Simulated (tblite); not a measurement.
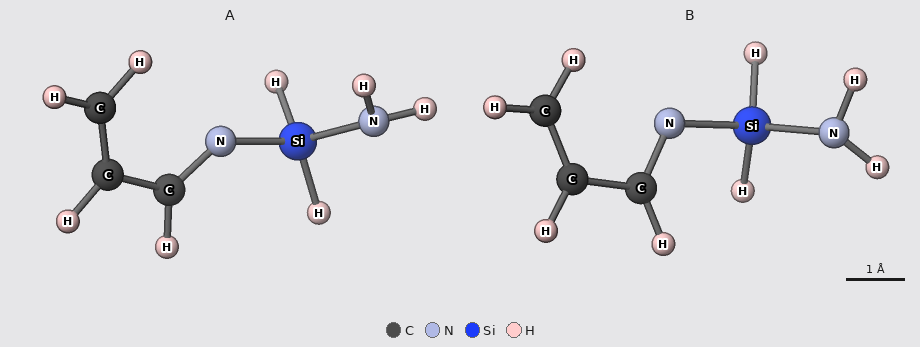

Two geometries of C₃H₈N₂Si, drawn at one scale. One is the start of a relaxation, the other its converged end. The picture is a ball-and-stick view, seen at a tilt.

Theory: tblite, GFN2-xTB geometry optimisation, gas phase. 

Which one is relaxed?

Answer. Structure A is the relaxed one. Over 126 geometry steps the energy falls by 51.1 kJ/mol. The largest move after the best rigid fit is that of an H atom, 1.02 Å. By element the largest moves are H 1.02 Å, N 0.37 Å, C 0.34 Å, Si 0.29 Å. Among the contacts that change: N–Si 1.788 → 1.725 Å, H–N 1.053 → 1.006 Å, C–N 1.302 → 1.256 Å, C–C 1.492 → 1.458 Å. Among the angles between lasting bonds that change: C–N–Si 118.6° → 133.2°, N–Si–H 107.4° → 119.0°, N–Si–H 113.8° → 105.2°. Among other motions, groups turn about N–Si by about 45°, N–Si by about 45°. The run took 1.2 s on 1 thread of Arm Neoverse N1, on a shared host.
